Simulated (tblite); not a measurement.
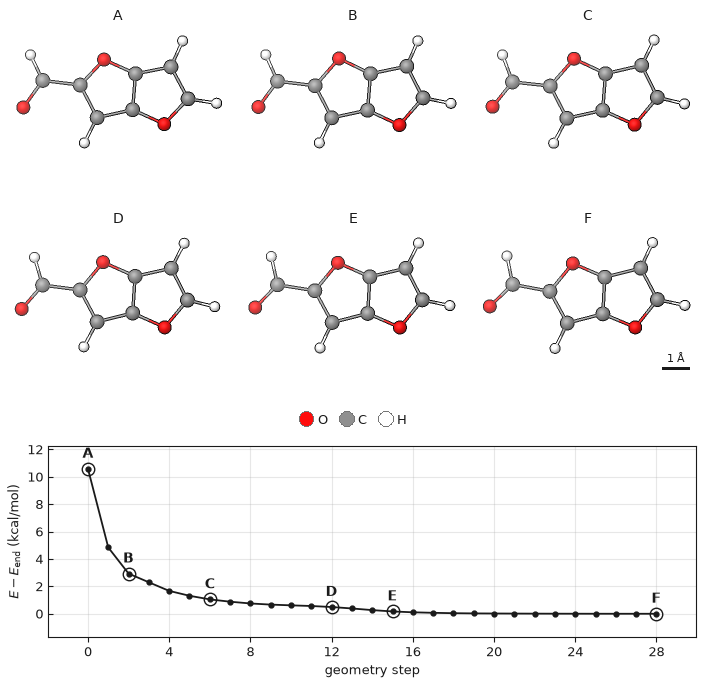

Frames of a relaxation of C7H4O3, marked on the history of the run. A ball-and-stick model, seen face on.

All numbers below come from GFN2-xTB geometry optimisation, gas phase in tblite. 

### What happens along the run?

After 28 geometry steps the energy has fallen by 10.6 kcal/mol. The largest move after the best rigid fit is that of an H atom, 0.26 Å. Largest moves by element: H 0.26 Å, O 0.21 Å, C 0.13 Å. Some distances before and after: C–O 1.263 → 1.207 Å, C–O 1.323 → 1.373 Å, C–C 1.375 → 1.411 Å, C–O 1.319 → 1.353 Å. Bond angles that change, for instance: C–C–H 123.0° → 112.8°, O–C–H 124.2° → 116.4°, C–C–O 125.7° → 118.3°. The run took 0.29 s on 1 thread of Arm Neoverse N1, on a shared host. From step 0 to 2: an O atom moves most (0.04 Å), energy −7.65 kcal/mol. From step 2 to 6: an H atom moves most (0.07 Å), energy −1.88 kcal/mol. From step 6 to 12: an H atom moves most (0.08 Å), energy −0.56 kcal/mol. From step 12 to 15: an O atom moves most (0.08 Å), energy −0.32 kcal/mol. From step 15 to 28: an O atom moves most (0.05 Å), energy −0.17 kcal/mol.

```tsv
step	E − E(0), kcal/mol
0	0.00
1	-5.75
2	-7.65
3	-8.29
4	-8.92
5	-9.27
6	-9.54
7	-9.71
8	-9.84
9	-9.92
10	-9.97
11	-10.02
12	-10.09
13	-10.20
14	-10.32
15	-10.42
16	-10.48
17	-10.52
18	-10.55
19	-10.56
20	-10.57
21	-10.57
22	-10.58
23	-10.58
24	-10.58
25	-10.59
26	-10.59
27	-10.59
28	-10.59
```
